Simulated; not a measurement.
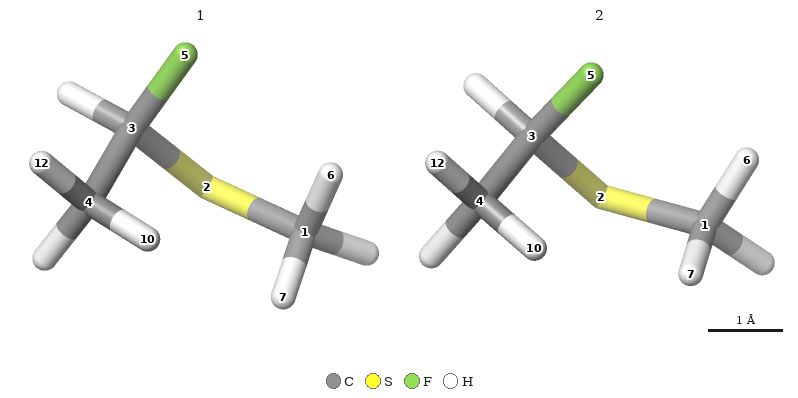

Two geometries of C$_{3}$H$_{7}$FS, drawn at one scale. One is the start of a relaxation, the other its converged end. The picture is a stick view, seen at a tilt.

Method: RKS PBE0-D4/STO-3G. (no spin polarisation; force threshold 0.02 eV/Å; at most 40 steps)

### Which geometry has the lower energy?

Structure 1 is the relaxed one. The run prepares the start of a later molecular dynamics calculation, from a guessed geometry. The largest move after the best rigid fit is that of an H atom, 0.46 Å. Largest moves by element: H 0.46 Å, F 0.31 Å, S 0.16 Å, C 0.12 Å. Near-neighbour distances that change, for instance: C–C 1.494 → 1.562 Å, C–H 1.157 → 1.097 Å, C–H 1.042 → 1.098 Å, C–S 1.763 → 1.810 Å. Among the angles between lasting bonds that change: H–C–H 101.6° → 108.1°, H–C–H 103.9° → 108.9°, C–C–H 114.4° → 109.8°. After 7 geometry steps the energy has fallen by 0.515 eV. Largest force component: 5.2 eV/Å at the start, 0.0066 eV/Å at the end.

Limits of the set-up: STO-3G is a minimal basis, so the numbers are rough.

Time and hardware: the PBE0-D4/STO-3G relaxation behind this (12 atoms in its input) needed 17 s of wall time on one thread of Arm Neoverse V1, with a peak memory of 0.12 GiB. The host was shared with other jobs. The program was a development build.
